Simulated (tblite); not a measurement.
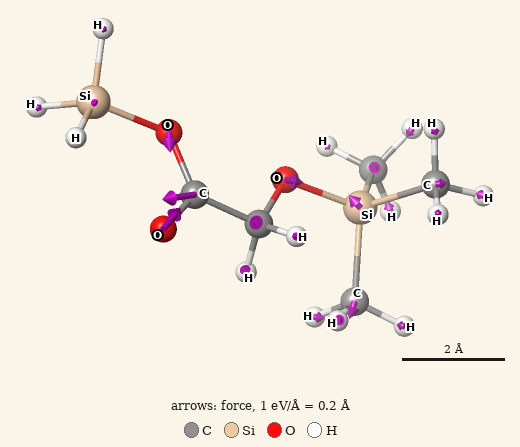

Starting geometry of C₅H₁₄O₃Si₂ with the computed forces as purple arrows. Style: ball-and-stick. Shown at a tilt.

The calculation used GFN2-xTB geometry optimisation, gas phase in tblite. 

### What follows when this structure is relaxed?

It isn't relaxed: the largest force vector, on a C atom, is 4.30 eV/Å. The final displacements have little in common with the starting forces (cosine between the two patterns 0.13). The energy falls by 26.6 kcal/mol in 177 geometry steps. The largest moves after the best rigid fit, 1.78 Å, are those of H atoms. Largest moves by element: H 1.78 Å, Si 0.72 Å, O 0.71 Å, C 0.64 Å. Near-neighbour distances that change, for instance: O–Si 1.744 → 1.661 Å, O–Si 1.720 → 1.641 Å, C–O 1.384 → 1.312 Å, C–O 1.265 → 1.203 Å. Among the angles between lasting bonds that change: Si–O–C 113.4° → 129.1°, H–Si–H 104.8° → 114.2°, C–C–O 122.7° → 113.6°. Among other motions, groups turn about O–Si by about 45°, C–Si by about 40°, O–Si by about 35°.

Time and hardware: a run of the GFN2-xTB geometry optimisation behind this (24 atoms in its input) took 1.7 s of wall time on one thread of Arm Neoverse V2, with a peak memory of 0.18 GiB. The host was shared, so the time is rough.
